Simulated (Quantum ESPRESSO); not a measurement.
# The band structure of InS

A single layer of InS with a hexagonal cell, 5.2 Å from its lowest to its highest nuclei; a = 3.924 Å in the plane. The plot shows bands taken from a PBE calculation by Quantum ESPRESSO (a plane-wave cutoff of 1088 eV). Dots are the computed points. Zero is the top of the valence band.

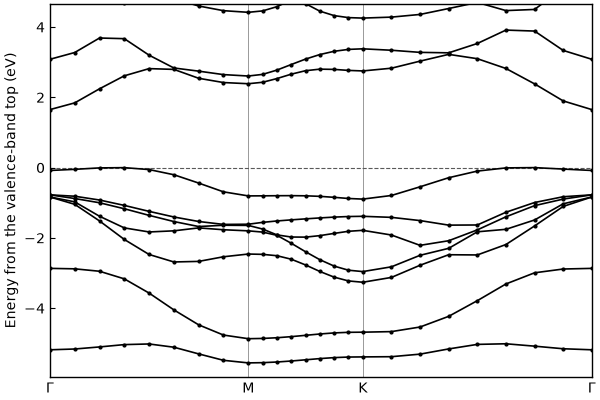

Along this path the valence-band top lies between Γ and K (about 25 % of the way from Γ) and the conduction-band bottom at Γ. That makes an indirect gap of 1.65 eV. Vertical transitions start at 1.73 eV, at Γ. Another maximum, between Γ and M (about 37 % of the way from Γ), lies only 1 meV lower. The uppermost set of filled bands, seven in number, spans 5.6 eV on these lines. Gaps from PBE tend to fall short of measured ones, often by a third or more. Spin–orbit coupling is left out.

| point | highest filled (eV) | lowest empty (eV) | difference (eV) |
| --- | --- | --- | --- |
| Γ | −0.08 | 1.65 | 1.73 |
| M | −0.80 | 2.39 | 3.19 |
| K | −0.90 | 2.75 | 3.65 |

Measured cost of this study's runs, whether or not they are used above (Quantum ESPRESSO's pw.x, PBE, InS, 4 atoms, cutoff 80 Ry), all on 4 MPI ranks of Arm Neoverse V1, shared host:

| run | k-mesh | wall time |
| --- | --- | --- |
| SCF | 9×9×1 | 56 s |
| bands at fixed density | – | 35 s |

Each time is that of one step. Some steps read the files of earlier runs, which need not all be listed here.

[This study's Quantum ESPRESSO runs used version 7.5.]
